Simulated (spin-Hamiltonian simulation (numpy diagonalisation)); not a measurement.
# An arsenic-centred radical: resonance fields against angle

Each point is a computed resonance of an arsenic-centred radical at 9.4 GHz for one direction of the field in the zx plane. Spin S = 1/2; g = 2.0362; A⊥(⁷⁵As) = 1320 MHz and A∥(⁷⁵As) = 2056 MHz.

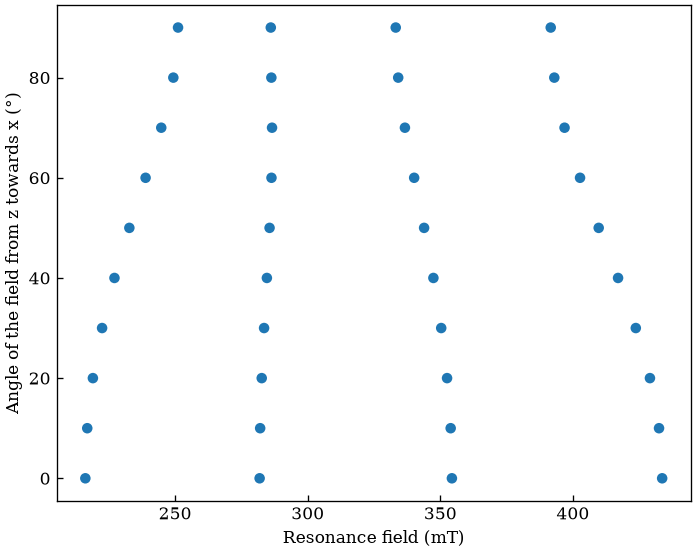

The ⁷⁵As nucleus, with spin 3/2, splits the resonance into four. With the field along z the lines run from 216.1 to 433.6 mT, so |A| = g μ_B ΔB/h = 2070 MHz for a mean step of 72.50 mT. With the field along x the lines run from 251.1 to 391.6 mT, so |A| = g μ_B ΔB/h = 1340 MHz for a mean step of 46.84 mT.
